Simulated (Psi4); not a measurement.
# AlIF2 (SMILES [F][Al]([F])[I]): M06-L/def2-SVPD (core potential)

What is the vertical ionisation energy of AlIF2 at M06-L/def2-SVPD (core potential)? 

Program for the calculation: Psi4 1.11.

5 further runs of the same task are left out: 3 that didn't finish, 2 set aside as unsound or not needed.

## Step 1: The molecule

The species is AlIF2 (4 atoms), meant as a singlet with charge 0. As SMILES, `[F][Al]([F])[I]`. The shape is that of a PBE0-D4/def2-TZVP optimisation.

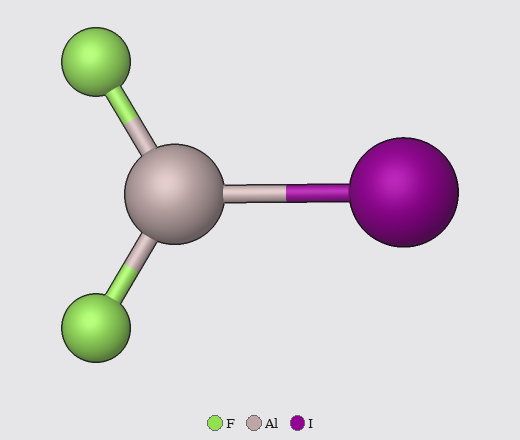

Viewed from a chosen angle; fluorine green, aluminium light grey, iodine purple.

## Step 2: The energy at M06-L/def2-SVPD (core potential)

calc.py reads:

```python
import psi4

psi4.set_memory(1600000000)
psi4.set_num_threads(1)
psi4.set_output_file('output.dat', False)

molecule = psi4.geometry("""
0 1
F      2.13406771     1.17673246     2.20190888
Al     0.27117570    -0.21580672     0.17290994
F      0.56616195    -3.25902167    -0.24887693
I     -2.86652556     2.18433443    -2.16430333
units bohr
symmetry c1
no_reorient
no_com
""")

options = {'basis': 'def2-SVPD', 'reference': 'rks', 'puream': True, 'e_convergence': 1e-09, 'd_convergence': 1e-08, 'scf_type': 'pk', 'dft_radial_points': 99, 'dft_spherical_points': 590}
psi4.set_options(options)

e, wfn = psi4.energy('m06-l', molecule=molecule, return_wfn=True)
psi4.oeprop(wfn, 'MAYER_INDICES', 'QUADRUPOLE', 'MULLIKEN_CHARGES', title='M06-L')
print('E =', round(e, 9))
for k, v in sorted(psi4.core.scalar_variables().items()):
    print(f'{k:45s} {v:18.10f}')
```

On the command line:

```
$ python calc.py
```

output.dat:

```text
[...]
    !!!  WARNING: ECP capability is in beta. Please check occupations closely.  !!!
[...]
  Running in c1 symmetry.
[...]
  Nuclear repulsion =  228.909672807512464
[...]
  Multiplicity = 1
[...]
  Nalpha       = 28
  Nbeta        = 28
[...]
    Number of basis functions: 105
[...]
   @RKS iter   1:  -739.41469716453923   -1.93395e+00   9.75687e-03 DIIS/ADIIS
[...]
   @RKS iter  13:  -739.94195210167732   -2.04636e-12   2.91055e-09 DIIS
[...]
    Orbital Energies [Eh]
    ---------------------
    Doubly Occupied:
       1A    -55.833259     2A    -24.495745     3A    -24.495738
       4A     -6.786260     5A     -4.821583     6A     -4.813166
       7A     -4.811522     8A     -4.184462     9A     -2.695651
      10A     -2.690246    11A     -2.689996    12A     -1.893501
      13A     -1.891533    14A     -1.890284    15A     -1.883386
      16A     -1.883327    17A     -1.136567    18A     -1.128869
      19A     -0.671383    20A     -0.457260    21A     -0.422791
      22A     -0.399412    23A     -0.397184    24A     -0.384097
      25A     -0.376023    26A     -0.339782    27A     -0.274205
      28A     -0.267051
[...]
  @RKS Final Energy:  -739.94195210167732
   => Energetics <=
    Nuclear Repulsion Energy =            228.9096728075124645
    One-Electron Energy =               -1589.9646070179371691
    Two-Electron Energy =                 683.1990988152239197
    DFT Exchange-Correlation Energy =     -62.0861167064764388
    Empirical Dispersion Energy =           0.0000000000000000
    VV10 Nonlocal Energy =                  0.0000000000000000
    Total Energy =                       -739.9419521016773160
[...]
 Multipole Moments:
 ------------------------------------------------------------------------------------
     Multipole            Electronic (a.u.)      Nuclear  (a.u.)        Total (a.u.)
 ------------------------------------------------------------------------------------
 L = 1.  Multiply by 2.5417464519 to convert [e a0] to [Debye]
 Dipole X            :         43.4603025          -43.8357880           -0.3754854
 Dipole Y            :        -32.7750614           33.0622705            0.2872091
 Dipole Z            :         34.0028334          -34.2824665           -0.2796331
 Magnitude           :                                                    0.5492477
 L = 2.  Multiply by 1.3450342976 to convert [e a0^2] to [Debye ang]
 Quadrupole XX       :       -285.3911272          250.2532501          -35.1378770
 Quadrupole XY       :        150.4646561         -151.3022077           -0.8375517
[...]
  Mulliken Charges: (a.u.)
   Center  Symbol    Alpha    Beta     Spin     Total
       1     F     4.81443  4.81443  0.00000 -0.62886
       2    AL     5.68278  5.68278  0.00000  1.63444
       3     F     4.81443  4.81443  0.00000 -0.62886
       4     I    12.68836 12.68836  0.00000 -0.37671
   Total alpha = 28.00000, Total beta = 28.00000, Total charge = -0.00000
  Mayer Bond Indices:
[...]
```

Standard output:

```text
E = -739.941952102
CURRENT ENERGY                                   -739.9419521017
CURRENT REFERENCE ENERGY                         -739.9419521017
DD SOLVATION ENERGY                                 0.0000000000
DFT FUNCTIONAL TOTAL ENERGY                      -739.9419521017
DFT TOTAL ENERGY                                 -739.9419521017
DFT VV10 ENERGY                                     0.0000000000
DFT XC ENERGY                                     -62.0861167065
GRID ELECTRONS ALPHA                               28.0000044699
GRID ELECTRONS BETA                                28.0000044699
GRID ELECTRONS TOTAL                               56.0000089397
NUCLEAR REPULSION ENERGY                          228.9096728075
ONE-ELECTRON ENERGY                             -1589.9646070179
PCM POLARIZATION ENERGY                             0.0000000000
PE ENERGY                                           0.0000000000
SCF ITERATION ENERGY                             -739.9419521017
SCF ITERATIONS                                     13.0000000000
SCF TOTAL ENERGY                                 -739.9419521017
TWO-ELECTRON ENERGY                               683.1990988152
XC GRID RADIAL POINTS                              99.0000000000
XC GRID SPHERICAL POINTS                          590.0000000000
XC GRID TOTAL POINTS                           225361.0000000000
```

It took 79 s on 1 thread of Intel Xeon at 2.50GHz (Skylake/Cascade Lake), shared host; peak memory 0.64 GiB.

## Step 3: The doublet cation: energy and gradient at UM06-L/def2-SVPD (core potential)

alf2i.xyz reads:

```xyz
4
AlF2I
F      1.129300     0.622700     1.165200
Al     0.143500    -0.114200     0.091500
F      0.299600    -1.724600    -0.131700
I     -1.516900     1.155900    -1.145300
```

alf2i_ase.py reads:

```python
import numpy as np
from ase.calculators.psi4 import Psi4
from ase.io import read

mol = read('alf2i.xyz')
calc = Psi4(atoms=mol, method='m06-l', basis='def2-SVPD', memory='1600MB', num_threads=1, charge=1, multiplicity=2, label='calc', reference='uks')
calc.psi4.set_options({'puream': True, 'e_convergence': 1e-09, 'd_convergence': 1e-08, 'scf_type': 'pk', 'dft_radial_points': 99, 'dft_spherical_points': 590, 'maxiter': 200})
mol.calc = calc

forces = mol.get_forces()
print(f'energy: {mol.get_potential_energy():.6f} eV')
print('forces / eV A^-1')
print(np.round(forces, 5))
```

On the command line:

```
$ python alf2i_ase.py
```

calc.dat, shortened:

```text
[...]
    !!!  WARNING: ECP capability is in beta. Please check occupations closely.  !!!
[...]
  Running in c1 symmetry.
[...]
  Nuclear repulsion =  228.909672659263435
[...]
  Multiplicity = 2
[...]
  Nalpha       = 28
  Nbeta        = 27
[...]
    Number of basis functions: 105
[...]
   @UKS iter   1:  -738.94548533133957   -1.41375e+00   8.32994e-03 DIIS/ADIIS
[...]
   @UKS iter  17:  -739.55187246754735   -2.27374e-12   4.69947e-09 DIIS
[...]
   @S^2 Observed:                7.522230121E-01
[...]
  @UKS Final Energy:  -739.55187246754735
   => Energetics <=
    Nuclear Repulsion Energy =            228.9096726592634354
    One-Electron Energy =               -1576.4728253359746759
    Two-Electron Energy =                 669.8102265824520600
    DFT Exchange-Correlation Energy =     -61.7989463732881603
    Empirical Dispersion Energy =           0.0000000000000000
    VV10 Nonlocal Energy =                  0.0000000000000000
    Total Energy =                       -739.5518724675473550
[...]
 Multipole Moments:
 ------------------------------------------------------------------------------------
     Multipole            Electronic (a.u.)      Nuclear  (a.u.)        Total (a.u.)
 ------------------------------------------------------------------------------------
 L = 1.  Multiply by 2.5417464519 to convert [e a0] to [Debye]
 Dipole X            :        -46.0567079           45.2230198           -0.8336881
 Dipole Y            :         35.2305658          -34.5928498            0.6377160
 Dipole Z            :        -34.3061615           33.6852390           -0.6209225
 Magnitude           :                                                    1.2195337
[...]
  -Total Gradient:
     Atom            X                  Y                   Z
    ------   -----------------  -----------------  -----------------
       1        0.002994104268    -0.011821697372     0.000059782151
       2       -0.030483063426     0.023301734032    -0.022708125480
       3        0.008296481612     0.003201001500     0.008352856620
       4        0.018794339513    -0.014376686927     0.013999259984
[...]
```

The script printed:

```text
energy: -20124.231487 eV
forces / eV A^-1
[[-0.15396  0.6079  -0.00307]
 [ 1.5675  -1.19822  1.1677 ]
 [-0.42662 -0.1646  -0.42952]
 [-0.96644  0.73928 -0.71987]]
```

Wall time 2.4 min (1 thread of Intel Xeon at 2.50GHz (Skylake/Cascade Lake), shared host); peak memory 0.66 GiB.

## Step 4: Summary of results

Level: M06-L/def2-SVPD (core potential).

| quantity | value |
| --- | --- |
| singlet AlIF2: total energy | -739.94195 Eh |
| singlet AlIF2: dipole moment | 1.40 D |
| singlet AlIF2: HOMO energy | -7.27 eV |
| singlet AlIF2: LUMO energy | -1.86 eV |
| singlet AlIF2: HOMO–LUMO gap | 5.41 eV |
| doublet cation: total energy | -739.55187 Eh |
| doublet cation: HOMO energy (highest over α and β) | -14.36 eV |
| doublet cation: LUMO energy (lowest over α and β) | -13.91 eV |
| doublet cation: ⟨S²⟩ | 0.752 |
| doublet cation: largest force on an atom | 2.293 eV/Å |
| vertical ionisation energy (to the doublet cation) | 10.615 eV |

In words: The vertical ionisation energy comes to 10.61 eV (245 kcal/mol). −ε(HOMO) before ionisation, 7.27 eV, is 3.35 eV below this ionisation energy.
